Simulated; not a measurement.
**Band-structure calculation of AcP (part 2 of 2)**

Continued. System: AcP (slab, 8 atoms in the cell). Method: DFT PBE, scalar-relativistic, plane waves, PAW, no spin polarisation; cutoff 600 eV, 8×8×1 k-mesh, Gaussian smearing of 0.05 eV. It belongs to a series of runs on one base structure; here: bands of the relaxed slab.

Geometry of the input (Å; fractional positions):
```
4.4516  0.0000  0.0000
0.0000  4.4516  0.0000
0.0000  0.0000  24.4432
Ac 0.0000  0.0000  0.3104
P  0.5000  0.5000  0.3098
Ac 0.5000  0.5000  0.4356
P  0.0000  0.0000  0.4350
Ac 0.0000  0.0000  0.5644
P  0.5000  0.5000  0.5650
Ac 0.5000  0.5000  0.6896
P  0.0000  0.0000  0.6902
```

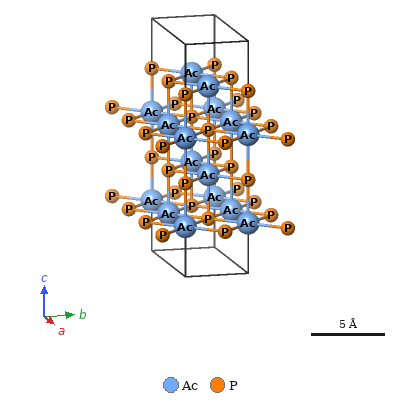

**Figure 1.** The structure as given in the input (ball-and-stick view of the 2 × 1 repeat of the cell, with the vacuum cut short, seen slightly off an axis; bonded neighbours outside the cell are drawn too).

**Log, continued**
```
SCF iter   1: F=—  HF=-67175.371657 eV  |F-HF|=—  |Δ(HF+E_count)|=         —  Δρ=2.92e-2  dr2=1.37e1  ethr=3.10e-3  p=-0.000 e·Å  D=-2.21e-11 V/Å  ΔV_dip=0.00 eV  dr2_dipole=1.55e-9  V_vac-E_F(+/−)=7.35/7.35 eV  ⟨swp⟩=8.9  Hψ=8542  notcnv=0  defer=409
efield: sawtooth ramp at fractional position 0.9800 (placed from the atoms, in the widest stretch of the axis that holds none; the zero of the levels goes with the place), width 0.0400; the density the first Hamiltonian is built on has a dipole p = -0.000 e·Å; the dipole correction subtracts the counter field D = -2.21e-11 V/Å, which shifts the + side's vacuum level by +0.00 eV against the − side's; the planar-averaged density in the ramp window peaks in size at 1.3e-6 e/Å³
preconditioner: auto → Resta (q_TF=auto, 2.111 Å⁻¹)  ε∞=1.9  [insulator: Δε(μ)=0.819 eV  Ē_g=13.417 eV  σ=0.050 eV  W_gap=1.00  n_scr=88 (ndim 8)  ℏωp=12.6 eV  f_vac=0.429  D(μ)=0.00/eV (n_scr^D=0)  ε∞_Penn≈1.9  vacuum switching on, ρ_ref=1.3e-2 e/Å³]
SCF iter   2: F=—  HF=-67171.734877 eV  |F-HF|=—  |Δ(HF+E_count)|=    3.64e0  Δρ=1.11e-2  dr2=1.35e0  ethr=3.10e-3  p=-0.000 e·Å  D=-1.06e-5 V/Å  ΔV_dip=0.00 eV  dr2_dipole=1.61e-9  V_vac-E_F(+/−)=4.09/4.09 eV  ⟨swp⟩=3.4  Hψ=2143  notcnv=0  defer=534
preconditioner: auto → LDOS  [insulator: Δε(μ)=0.132 eV  Ē_g=12.766 eV  σ=0.050 eV  W_gap=0.93  n_scr=88 (ndim 8)  ℏωp=12.6 eV  f_vac=0.442  D(μ)=0.18/eV (n_scr^D=2)  ε∞_Penn≈2.0  β→1.0]
SCF iter   3: F=—  HF=-67171.707440 eV  |F-HF|=—  |Δ(HF+E_count)|=   2.74e-2  Δρ=4.60e-3  dr2=6.95e-1  ethr=1.30e-3  p=-0.000 e·Å  D=-7.08e-6 V/Å  ΔV_dip=0.00 eV  dr2_dipole=2.48e-7  V_vac-E_F(+/−)=4.00/4.00 eV  ⟨swp⟩=3.6  Hψ=1663  notcnv=0  defer=539
SCF iter   4: F=—  HF=-67171.656106 eV  |F-HF|=—  |Δ(HF+E_count)|=   5.13e-2  Δρ=2.44e-3  dr2=2.43e-1  ethr=6.68e-4  p=-0.000 e·Å  D=-1.11e-5 V/Å  ΔV_dip=0.00 eV  dr2_dipole=2.48e-8  V_vac-E_F(+/−)=3.37/3.37 eV  ⟨swp⟩=3.0  Hψ=1921  notcnv=0  defer=534
SCF iter   5: F=—  HF=-67171.630327 eV  |F-HF|=—  |Δ(HF+E_count)|=   2.58e-2  Δρ=9.20e-4  dr2=2.55e-2  ethr=2.34e-4  p=0.000 e·Å  D=5.36e-6 V/Å  ΔV_dip=-0.00 eV  dr2_dipole=2.92e-9  V_vac-E_F(+/−)=3.47/3.47 eV  ⟨swp⟩=2.7  Hψ=1171  notcnv=0  defer=534
SCF iter   6: F=—  HF=-67171.628086 eV  |F-HF|=—  |Δ(HF+E_count)|=   2.24e-3  Δρ=2.75e-4  dr2=1.76e-3  ethr=2.45e-5  p=-0.000 e·Å  D=-4.22e-6 V/Å  ΔV_dip=0.00 eV  dr2_dipole=3.05e-10  V_vac-E_F(+/−)=3.51/3.51 eV  ⟨swp⟩=2.1  Hψ=1189  notcnv=0  defer=531
SCF iter   7: F=—  HF=-67171.628000 eV  |F-HF|=—  |Δ(HF+E_count)|=   8.59e-5  Δρ=8.86e-5  dr2=2.63e-5  ethr=1.69e-6  p=0.000 e·Å  D=6.92e-7 V/Å  ΔV_dip=-0.00 eV  dr2_dipole=7.95e-10  V_vac-E_F(+/−)=3.51/3.51 eV  ⟨swp⟩=2.0  Hψ=1254  notcnv=0  defer=531
SCF iter   8: F=—  HF=-67171.627900 eV  |F-HF|=—  |Δ(HF+E_count)|=   1.00e-4  Δρ=2.17e-5  dr2=2.80e-6  ethr=2.52e-8  p=-0.000 e·Å  D=-5.54e-7 V/Å  ΔV_dip=0.00 eV  dr2_dipole=2.85e-11  V_vac-E_F(+/−)=3.51/3.51 eV  ⟨swp⟩=2.1  Hψ=1779  notcnv=0  defer=531
SCF iter   9: F=—  HF=-67171.627902 eV  |F-HF|=—  |Δ(HF+E_count)|=   2.11e-6  Δρ=5.29e-6  dr2=1.17e-7  ethr=2.69e-9  p=-0.000 e·Å  D=-2.54e-8 V/Å  ΔV_dip=0.00 eV  dr2_dipole=4.72e-11  V_vac-E_F(+/−)=3.51/3.51 eV  ⟨swp⟩=2.3  Hψ=1424  notcnv=0  defer=531
SCF iter  10: F=-67171.627902 eV  HF=-67171.627902 eV  |F-HF|=3.68e-9  |Δ(HF+E_count)|=   7.30e-8  Δρ=1.45e-6  dr2=8.21e-9  ethr=9.62e-11  p=-0.000 e·Å  D=-6.44e-7 V/Å  ΔV_dip=0.00 eV  dr2_dipole=1.34e-12  V_vac-E_F(+/−)=3.51/3.51 eV  ⟨swp⟩=32.9  Hψ=19020  notcnv=0
SCF 1 converged in 10 iterations: F = -67171.627902 eV  dr2 = 8.21e-9
  greatest PAW one-centre occupation: 0.994 electrons in one spin orbital (limit 2), on the Ac atom at site 0 (counted from 0), in its partial waves of l = 2
NSCF: frozen V_eff on 37 k-points
efield: sawtooth ramp at fractional position 0.9800 (kept from the solve that this one continues, or follows in the run), width 0.0400; the density the first Hamiltonian is built on has a dipole p = -0.000 e·Å; the dipole correction subtracts the counter field D = -6.44e-7 V/Å, which shifts the + side's vacuum level by +0.00 eV against the − side's; the planar-averaged density in the ramp window peaks in size at 1.3e-6 e/Å³
WARN: The output density's exchange-correlation potential varies sharply where the density is thin. Do not read a vacuum level from v_tot or v_xc, or from such a field of the output density. On a cell that repeats whose density bears no net charge and no dipole along the vacuum's axis use v_es (v_loc + v_h of the components); under efield.dipole_correction with no amplitude use v_es + v_field, which holds any external_charges[].barrier, or the levels of the report's work_function block, which leave it out; under a non-zero efield.amplitude the vacuum is tilted and has no level; on a cell that repeats and bears such a dipole with no correction it is tilted too, and efield.dipole_correction with no amplitude gives each side of its ramp a level where efield: is served; in a cell that repeats whose density bears a net charge (total_charge, or a fill off its count) it is curved and has none; of a slab under crystal.periodic whose density bears no net charge use v_es, which has a level on each side, short of where the two are joined; of another it falls or rises all the way out and has none; of a slab beside external_charges read slab_vacuum_level instead, which it has where they leave it neutral. The grid or the basis barely resolves most such structure, and the values can differ between equally converged runs; as a rule a tighter scf.convergence.dr2_threshold does not remove it. Where the density itself ripples (under the LDA too) a higher basis.ecutwfc lessens it. The files hold the spikes' plane waves up to the density's cutoff. Files: v_tot_of_output_density and the like, and their columns of v_z.tsv (output.write_potential); v_xc_of_output_density and the like, and their columns of v_comp_z.tsv (output.write_potential_components). Measured: with its Gaussian average of σ = 0.25 Å subtracted twice, the exchange-correlation potential is over 0.1 eV at 3936 of the grid points where the equally averaged density (valence and model cores) is under 1e-3 e/Å³, and 0.820 eV at the most among them, at an averaged density of 7.6e-8 e/Å³. The input density's (outcome.potential() and, of a run that writes arrays, v_tot and v_xc) is over 0.1 eV, so measured, at 2 points of its own thin density, 0.115 eV at the most. See output.write_potential in the manual, Limitations
SCF converged after 10 iterations
Free energy (F): -67171.627902 eV
Harris-Foulkes:  -67171.627902 eV  (|F-HF|=3.68e-9)
Internal energy: -67171.627036 eV  (E = F + TS)
E sigma→0 (E₀):  -67171.627469 eV
Entropy (-TS):   -0.000866 eV (-0.108 meV/atom)
Fermi energy:    3.666979 eV
Dipole field:    D = 0.000000 V/Å  (p = 0.000001 e·Å, saw-weighted, corrected)
Work function:   Φ+ = 3.5126 eV   Φ− = 3.5126 eV
Levels:          The Fermi level and band energies are counted from a zero that moves with the ramp; work functions are not
--- Per-component energies (eV) ---
  E_band       = -3290.905217
  E_kinetic    = 1860.512071
  E_local      = -65641.814384  (includes V_loc(G=0)·N_el)
  E_nonlocal   = 2658.643421
  E_hartree    = 30370.804336
  E_xc         = -2717.407348
  E_vxc        = -1132.258208  (∫ρ·V_xc dr)
  E_paw        = -48880.948011  (= ΣΔE_a)
  E_vpaw       = -1777.598859  (= ΣTr[D̂ρ^β])
  E_aug_tail   = 0.002613  (compensation charges beyond the density's cutoff)
  E_efield     = 0.000000  (sawtooth field / dipole correction)
  E_vefield    = 0.000000  (∫n·V_field dr)
  E_ewald      = 15178.580265
  E_smearing   = -0.000866  (= −TS)
  E_closure    = 0.000000  (closes the sum)
  Σ components = -67171.627902   (vs F -67171.627902, Δ=0.00e0)
--- Forces (eV/Å), atoms counted from 1 ---
  atom   1  Ac     0.00000000     0.00000000     0.01186972
  atom   2  P      0.00000000     0.00000000    -0.01721703
  atom   3  Ac     0.00000000     0.00000000     0.01067156
  atom   4  P     -0.00000000     0.00000000    -0.01440381
  atom   5  Ac     0.00000000     0.00000000    -0.01066692
  atom   6  P      0.00000000     0.00000000     0.01440223
  atom   7  Ac    -0.00000000     0.00000000    -0.01185838
  atom   8  P     -0.00000000     0.00000000     0.01719816
  max |Σ_I F_I| component: 4.47e-6 eV/Å
--- Band table (eV; the first three rows and the last of 15) ---
  k-point 0: bands = ["-70.3676", "-70.3676", "-70.3673", "-70.3673", "-70.3673", "-70.3673", "-70.3312", "-70.3312", "-70.3165", "-70.3164", "-69.9105", "-69.9105", "-69.9052", "-69.9052", "-69.9052", "-69.9052", "-69.8982", "-69.8981", "-69.8902", "-69.8902", "-31.1201", "-31.1201", "-30.7237", "-30.7076", "-11.0969", "-11.0966", "-10.7254", "-10.7254", "-10.7209", "-10.7209", "-10.7164", "-10.4617", "-10.4617", "-10.4429", "-10.3568", "-10.3568", "-5.4406", "-5.1173", "-4.9528", "-4.8398", "1.8652", "2.0227", "2.9194", "2.9652", "3.2831", "3.2831", "3.2890", "3.2890", "3.5742", "3.5742", "3.6274", "3.6274", "3.6885", "4.0496", "4.6706", "5.2775", "5.4505", "5.8712", "5.8712", "5.9432", "6.5229", "6.6058", "6.8228", "6.8228", "6.8510", "6.8844", "7.1403", "7.3052", "7.5900", "7.7192", "7.9549", "7.9870", "7.9870", "8.0874", "8.2704", "8.4480", "8.6551", "8.9149", "8.9149", "9.1695", "9.2115", "9.4044", "9.4228", "9.4228", "9.4605", "9.6180", "9.7087", "9.9104", "9.9357", "9.9598", "9.9598", "10.1658", "10.1658", "10.1879"]
  k-point 1: bands = ["-70.3676", "-70.3676", "-70.3673", "-70.3673", "-70.3673", "-70.3673", "-70.3312", "-70.3312", "-70.3165", "-70.3164", "-69.9105", "-69.9105", "-69.9052", "-69.9052", "-69.9052", "-69.9052", "-69.8982", "-69.8981", "-69.8902", "-69.8902", "-31.1189", "-31.1189", "-30.7219", "-30.7071", "-11.1019", "-11.0902", "-10.8420", "-10.7998", "-10.7159", "-10.7122", "-10.6698", "-10.5491", "-10.4522", "-10.4079", "-10.4032", "-10.3545", "-5.2943", "-4.9987", "-4.8253", "-4.7200", "1.7564", "1.9083", "2.6773", "2.7583", "2.9033", "2.9230", "3.0126", "3.0300", "3.0745", "3.1424", "3.2981", "3.3224", "4.2145", "4.5049", "5.0279", "5.5375", "5.6028", "5.6817", "5.9331", "6.1307", "6.6657", "6.8285", "7.1533", "7.1804", "7.2668", "7.3400", "7.4236", "7.7668", "7.9317", "8.0077", "8.0636", "8.1071", "8.1559", "8.3797", "8.5332", "8.6837", "8.8074", "8.8588", "8.8600", "9.0119", "9.0629", "9.1618", "9.3052", "9.4935", "9.5024", "9.5915", "9.6788", "9.8045", "9.9317", "10.0777", "10.0991", "10.1182", "10.1507", "10.2051"]
  k-point 2: bands = ["-70.3676", "-70.3676", "-70.3673", "-70.3673", "-70.3673", "-70.3673", "-70.3312", "-70.3312", "-70.3165", "-70.3164", "-69.9105", "-69.9105", "-69.9052", "-69.9052", "-69.9052", "-69.9052", "-69.8982", "-69.8981", "-69.8902", "-69.8902", "-31.1161", "-31.1161", "-30.7173", "-30.7060", "-11.1247", "-11.0862", "-11.0047", "-10.9606", "-10.7133", "-10.6929", "-10.6911", "-10.6674", "-10.4713", "-10.4273", "-10.3962", "-10.3509", "-4.9350", "-4.7126", "-4.5068", "-4.4241", "1.3458", "1.4445", "1.9370", "1.9991", "2.4173", "2.4327", "2.5044", "2.5299", "2.7838", "2.7851", "2.8285", "2.9341", "5.0778", "5.3238", "5.5177", "5.8254", "5.8977", "6.1630", "6.2010", "6.4122", "6.7469", "7.0271", "7.5569", "7.8213", "8.0722", "8.1478", "8.2129", "8.2615", "8.3521", "8.3573", "8.3811", "8.3900", "8.6243", "8.6834", "8.7921", "8.8932", "8.8982", "8.9900", "9.0464", "9.1788", "9.1811", "9.2365", "9.2619", "9.5536", "9.6668", "9.6742", "9.7048", "9.7882", "9.9638", "9.9691", "10.1155", "10.1176", "10.1299", "10.1396"]
  k-point 14: bands = ["-70.3675", "-70.3675", "-70.3673", "-70.3673", "-70.3673", "-70.3673", "-70.3312", "-70.3312", "-70.3165", "-70.3165", "-69.9105", "-69.9105", "-69.9052", "-69.9052", "-69.9052", "-69.9052", "-69.8982", "-69.8982", "-69.8902", "-69.8902", "-31.1046", "-31.1046", "-30.6998", "-30.6998", "-11.0095", "-11.0095", "-10.9951", "-10.9951", "-10.9945", "-10.9945", "-10.7442", "-10.7442", "-10.5929", "-10.5929", "-10.5609", "-10.5609", "-5.0571", "-5.0571", "-4.6850", "-4.6850", "2.2115", "2.2115", "2.7755", "2.7755", "2.7854", "2.7854", "3.0272", "3.0272", "3.3122", "3.3122", "3.3675", "3.3675", "4.1851", "4.1851", "5.2642", "5.2642", "6.5839", "6.5839", "7.3353", "7.3353", "7.9425", "7.9425", "8.0251", "8.0251", "8.1728", "8.1728", "8.8746", "8.8746", "8.9274", "8.9274", "9.0907", "9.0907", "9.1020", "9.1020", "9.1204", "9.1204", "9.3350", "9.3350", "9.5206", "9.5206", "9.6391", "9.6391", "9.6500", "9.6501", "9.7403", "9.7403", "9.7609", "9.7609", "9.8561", "9.8561", "10.0575", "10.0575", "10.1332", "10.1332"]
--- Löwdin populations: 8 sites ---
  site symbol       q [e]
     0     Ac     20.6308
     1      P      5.3440
     2     Ac     20.7628
     3      P      5.2063
     4     Ac     20.7628
     5      P      5.2063
     6     Ac     20.6308
     7      P      5.3440
  spilling = 0.001079 (of n_electrons = 104.000000)
--- Occupation matrices: 4 shells (Löwdin-built; ε = 2.00e-2, provisional) ---
  Ac0 f_5F: site group C4v (4mm)
  Ac0 f_5F -      Tr n = 0.1913  λ = 0.004 0.020 0.020 0.028 0.032 0.043 0.043  [7× z3 0.14 E(0.57)]
  Ac2 f_5F: site group C4v (4mm)
  Ac2 f_5F -      Tr n = 0.2175  λ = 0.009 0.024 0.026 0.026 0.042 0.045 0.045  [7× z3 0.14 (T1u 0.43) E(0.57)]
  Ac4 f_5F: site group C4v (4mm)
  Ac4 f_5F -      Tr n = 0.2175  λ = 0.009 0.024 0.026 0.026 0.042 0.045 0.045  [7× z3 0.14 (T1u 0.43) E(0.57)]
  Ac6 f_5F: site group C4v (4mm)
  Ac6 f_5F -      Tr n = 0.1913  λ = 0.004 0.020 0.020 0.028 0.032 0.043 0.043  [7× z3 0.14 E(0.57)]
  Tr n, λ and their labels are of the run-group-symmetrised matrices; stabiliser: 32 of 32 elements of G0×{1,Θ} (closed), max defect 1.0e-7 at τ = 4.2e-3
```

**File populations.tsv**
```
# site	symbol	l	j	q
# orbitals = lowdin
# n_electrons = 104.000000
# spilling = 0.001079
# projection_atom_Ac: [Xe 4f14] 5d10 5f0 6s2 6p6 6d1 7s2
0	Ac	0_6S	-	1.957515
0	Ac	0_7S	-	0.464647
0	Ac	1_6P	-	5.958377
0	Ac	2_5D	-	9.999944
0	Ac	2_6D	-	1.867727
0	Ac	3_5F	-	0.382565
1	P	0_3S	-	1.460717
1	P	1_3P	-	3.883314
2	Ac	0_6S	-	1.944116
2	Ac	0_7S	-	0.456558
2	Ac	1_6P	-	5.963412
2	Ac	2_5D	-	9.999937
2	Ac	2_6D	-	1.963750
2	Ac	3_5F	-	0.435004
3	P	0_3S	-	1.396937
3	P	1_3P	-	3.809385
4	Ac	0_6S	-	1.944116
4	Ac	0_7S	-	0.456558
4	Ac	1_6P	-	5.963412
4	Ac	2_5D	-	9.999937
4	Ac	2_6D	-	1.963750
4	Ac	3_5F	-	0.435004
5	P	0_3S	-	1.396936
5	P	1_3P	-	3.809386
6	Ac	0_6S	-	1.957515
6	Ac	0_7S	-	0.464647
6	Ac	1_6P	-	5.958377
6	Ac	2_5D	-	9.999944
6	Ac	2_6D	-	1.867726
6	Ac	3_5F	-	0.382565
7	P	0_3S	-	1.460717
7	P	1_3P	-	3.883314
```

**Results in brief**

- outcome: converged
- electrons treated: 104
- free energy: −67171.6279 eV
- vacuum level above the Fermi level, top face: 3.51 eV
- vacuum level above the Fermi level, bottom face: 3.51 eV
- Fermi energy: 3.667 eV
- gap on the k-point mesh: 0.06 eV
- gap on the band path: 0.06 eV
- vacuum level above the Fermi level (upper face): 3.51 eV
- largest force (length of the vector): 0.017 eV/Å
- hardware: 2 threads of Intel Xeon @ 2.90GHz (Ice Lake), 16 GiB of memory available, shared host
- wall time: 3.2 min (CPU time 6.3 min)
- peak memory: 3.1 GiB

**Notes**

Warnings of the run: the exchange-correlation potential is rough where the density is thin. Spin–orbit coupling is left out, which matters for Ac.
